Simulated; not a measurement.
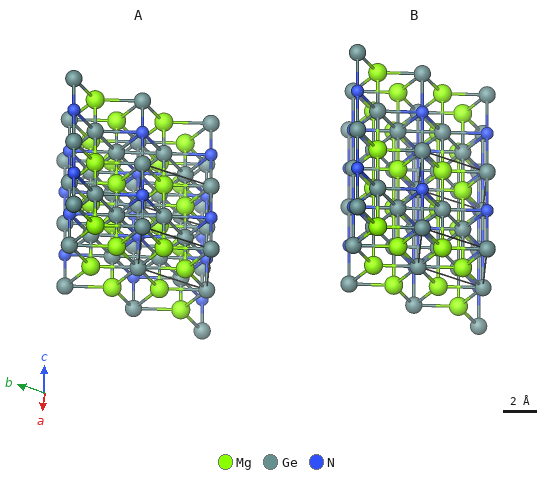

Two geometries of crystalline Mg2Ge3N (a generated structure, set up in P6/mmm) (coarse preliminary run), drawn at one scale. One is the start of a relaxation, the other its converged end. Style: ball-and-stick. Shown: the cell of the calculation, repeated 2 × 2 × 2 with one cell outlined, from a free direction.

Computed with an electronic-structure code, DFT PBE, scalar-relativistic, plane waves, PAW. (plane-wave cutoff 420 eV; k-point mesh 6 × 6 × 4; occupations gaussian; smearing width 0.1 eV; no spin polarisation; cell and atoms relaxed; force threshold 0.04 eV/Å; at most 70 steps)

Q: Which geometry has the lower energy?

A: Structure B is the relaxed one. The energy falls by 2.226 eV per cell of the calculation in 7 accepted moves (9 points after the start). All forces vanish by symmetry, so only the cell relaxes. The pressure goes from 15.37 to 0.00 GPa. At 2 points the geometry stayed and the basis and grid were re-selected for the new cell (energy shift of 91.9 meV per cell of the calculation at most each time). No atom moves by more than 0.005 Å relative to the cell. The drawn cell changes as follows: a = b 5.033 → 4.751 Å (−5.6 %), c 4.456 → 5.467 Å (+22.7 %); the volume changes by +9.3 %. Among the contacts that change: Ge–Mg 2.228 → 2.734 Å, Ge–N 2.228 → 2.734 Å, Ge–Mg 2.906 → 2.743 Å, Ge–Ge 2.906 → 2.743 Å. The space group stays P6/mmm (No. 191).

Limits of the set-up: without a dispersion correction the spacing of layers or molecules that only dispersion holds together is unreliable.

Cost: the PBE cell relaxation behind this (6 atoms in its input) needed 2.1 min (wall time) on one thread of Intel Xeon at 2.5 GHz (Skylake/Cascade Lake), with a peak memory of 0.43 GiB. Launch command: `dft run input.yaml --threads 1 --pin off --max-ram 2560MiB --backend cpu --events-out ev --progress --plain --runs-dir out`. The host was shared with other jobs. The program was a development build.
